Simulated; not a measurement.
# CO on W(100): the work function

The potential energy of an electron, averaged over planes parallel to the surface, for a clean slab of W(100) and one with CO on its upper face (r²SCAN). Zero is each slab's Fermi level.

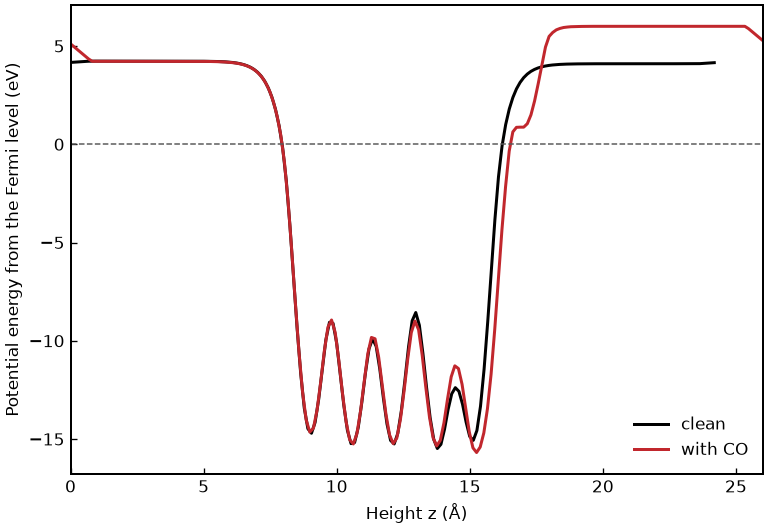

The layer holds 0.5 CO for each atom of the metal's top layer. CO raises the work function of the covered face from 4.10 to 6.00 eV; the bare lower face of the same slab stays at 4.22 eV. A rise means that the layer carries a dipole with its negative end outwards. The slopes at the cell's edges are the counter-step of the dipole correction.

Unless a measurement is named, the values are calculated.

Wall times of the underlying runs (r2SCAN, cutoff 500 eV), all on 4 threads of Arm Neoverse V1, shared host:

| run | formula | atoms | k-mesh | wall time |
| --- | --- | --- | --- | --- |
| relaxation of atoms | W | 5 | 10×10×1 | 66 s |
| relaxation of atoms and DOS | W10CO | 24 | 5×5×1 | 11 min |
